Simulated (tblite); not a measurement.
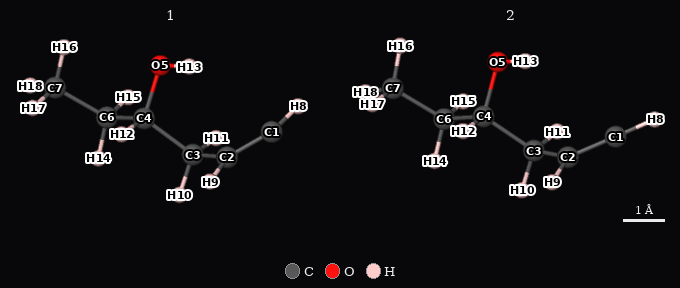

Two geometries of C6H11O (multiplicity 2), drawn at one scale. One is the start of a relaxation, the other its converged end. A ball-and-stick model, seen at a tilt.

Method: GFN2-xTB geometry optimisation, gas phase (tblite). 

**Which one is relaxed?**

Structure 1 is the relaxed one. The largest move after the best rigid fit is that of H8, 0.78 Å. Largest moves by element: H 0.78 Å, C 0.19 Å, O 0.13 Å. Near-neighbour distances that change, for instance: C2–C3 1.487 → 1.524 Å, C2–H9 1.101 → 1.085 Å, C1–C2 1.307 → 1.291 Å, C4–O5 1.425 → 1.410 Å. Bond angles that change, for instance: C2–C1–H8 179.0° → 138.8°, C1–C2–H9 117.1° → 120.9°, C3–C2–H9 117.0° → 113.4°. Over 83 geometry steps the energy falls by 21.9 kJ/mol. The run took 0.49 s on 1 thread of Arm Neoverse V1, with other jobs on the host.
